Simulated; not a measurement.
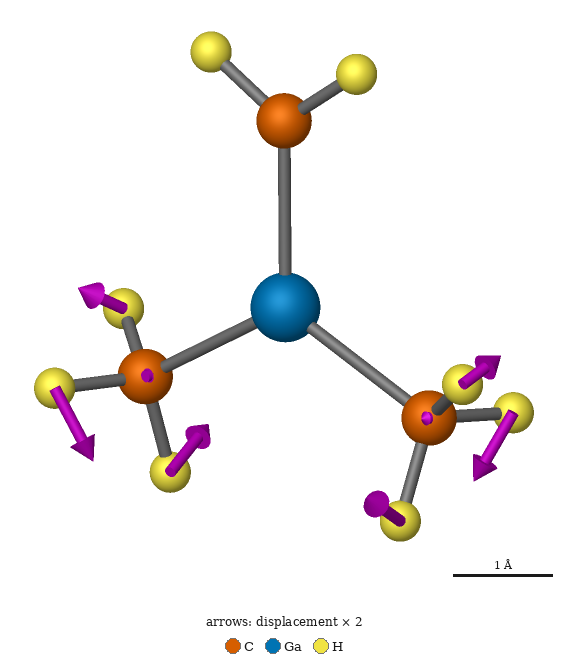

A relaxation of C$_{3}$H$_{8}$Ga (multiplicity 2). The starting structure is drawn; purple arrows show the displacements, magnified 2 times. The two geometries are superimposed by the best rigid fit.

A ball-and-stick model, seen at a tilt.

It is one of the separated products of a reaction.

All numbers below come from UKS PBE0-D4/def2-TZVP. Settings: force threshold 0.005 eV/Å; at most 200 steps.

Q: What happened in the run?

A: After 33 accepted moves (37 points after the start) the energy has fallen by 0.04 kcal/mol. Largest force component: 0.046 eV/Å at the start, 0.0039 eV/Å at the end. The line search rejected the trial steps at points 9, 17, 19, 33 of the run, counted from 0. The forces were under the threshold at step 20 (counted from 0), but the run went on from there. The atom that moves furthest after the best rigid fit is an H atom (0.44 Å). By element the largest moves are H 0.44 Å, C 0.06 Å, Ga 0.03 Å. Among other motions, groups turn about C–Ga by about 25°, C–Ga by about 20°.

Cost: the PBE0-D4/def2-TZVP relaxation behind this (12 atoms in its input) took 56 s on one NVIDIA H100 GPU, with 4 threads of AMD EPYC 7R13. The host and GPU were shared, so the time is rough. The program was a development build.
